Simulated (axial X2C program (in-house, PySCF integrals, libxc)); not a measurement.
**BiAs: relativistic diatomic calculation**

System: BiAs. The reference is closed-shell BiAs; the roots are vertical excitation energies. The distance is the PBE0 minimum at charge 0.
Method: EOM-EE-CCSD, two-component X2C with atomic mean-field Coulomb and Gaunt terms, Bi dyall-acv3z, As dyall-acv3z (cores contracted) (axial X2C program (in-house, PySCF integrals, libxc)).

## The input
```
{"zs": [83, 33], "q": 0, "bas": ["dyall-acv3z", "dyall-acv3z"], "r0": 2.72, "eom": "ee", "thr": -1.0, "nmax": 88}
```

The line is the task of a batch: nuclear charges, charge, bases, a first guess of the distance and further settings. This report covers the levels named above. The log is that of the reference distance 2.375 Å.

Hardware: 1 thread of Arm Neoverse V1, 24 GiB of memory available, shared host.

The run was one of a batch that the task file lists, launched with:
```bash
python <driver script> task.json out
```

## Output
```
two-component X2C + atomic mean field  HF
basis functions 290  fitting functions 1582  grid points 5800
iter        total energy     max residual
   1     -23795.216781705     1.08e+00
   2     -23795.265708557     1.33e-02
   3     -23795.267464461     3.28e-02
   4     -23795.268142585     1.18e-02
   5     -23795.268647319     7.98e-03
   6     -23795.268974685     1.15e-02
   7     -23795.269035189     3.89e-03
   8     -23795.269063888     2.00e-03
   9     -23795.269074174     2.34e-03
  10     -23795.269079457     6.61e-04
  11     -23795.269080045     1.44e-04
  12     -23795.269080119     9.74e-05
  13     -23795.269080127     8.36e-06
  14     -23795.269080128     9.98e-06
  15     -23795.269080128     2.94e-06
  16     -23795.269080128     3.35e-07
converged
one-electron -33787.60264557  Coulomb 9884.28183748  exact exchange -480.33439901  xc functional 0.00000000  nuclear repulsion 610.28058135  atomic mean-field constant -21.89445438
correlated 10  virtual 346  natural virtual 88  E(MP2) -0.219118013  MP2 remainder -0.028754561
iter   CCSD correlation   residual
   1     -0.198873084   1.71e-01
   2     -0.207513543   8.62e-02
   3     -0.212152775   4.95e-02
   4     -0.213193831   2.26e-02
   5     -0.213472962   7.66e-03
   6     -0.213539462   3.50e-03
   7     -0.213579296   1.62e-03
   8     -0.213595902   7.34e-04
   9     -0.213594148   3.06e-04
  10     -0.213597141   1.43e-04
  11     -0.213596042   6.84e-05
  12     -0.213596865   3.64e-05
  13     -0.213596586   1.80e-05
  14     -0.213596595   8.32e-06
(T) -0.01353310964011942  T1 0.0749  D1 0.1168  max T2 0.088
EOM-EE-CCSD roots
2*Omega      energy/Eh   energy/eV  one-particle weight
    0       0.06253438      1.7016      0.950
    0       0.08787134      2.3911      0.939
    0       0.09502653      2.5858      0.933
    0       0.11180421      3.0423      0.911
    0       0.12013084      3.2689      0.932
    2       0.05110815      1.3907      0.958
    2       0.07942153      2.1612      0.952
    2       0.10618303      2.8894      0.928
    2       0.12136050      3.3024      0.933
    4       0.07262515      1.9762      0.954
    4       0.11032284      3.0020      0.928
    4       0.14499751      3.9456      0.942
    6       0.09036987      2.4591      0.935
```

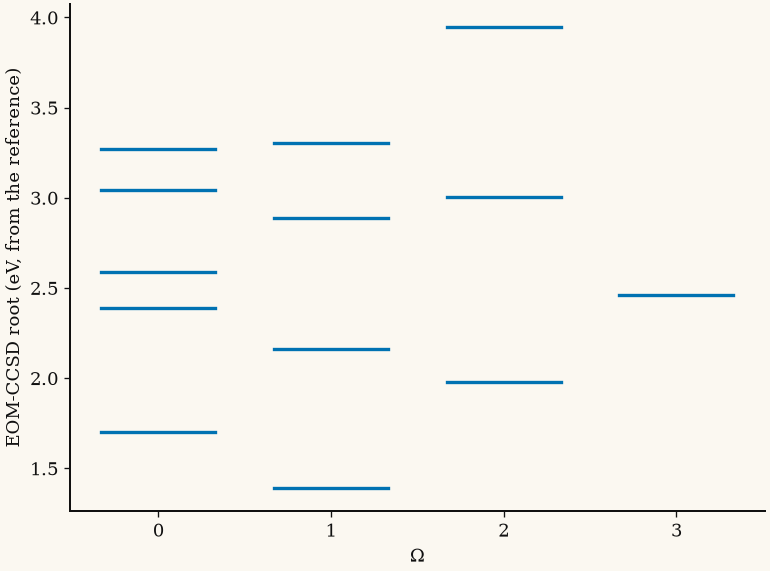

*EOM-CCSD roots by Ω at 2.38 Å.*

The lowest has Ω = 1 and lies at 1.391 eV, with one-particle weight 0.96.

## Key numbers

- outcome: converged
- HF energy of the reference BiAs: −23795.26908 hartree
- MP2 energy of the reference BiAs: −23795.48820 hartree
- CCSD energy of the reference BiAs (with the MP2 share of the virtual spinors left out of the coupled-cluster step): −23795.51143 hartree
- CCSD(T) energy of the reference BiAs: −23795.52496 hartree
- T1 diagnostic (spinor form; for a closed shell √2 times the usual value): 0.075
- wall time: 23 s
- peak memory: 0.75 GiB
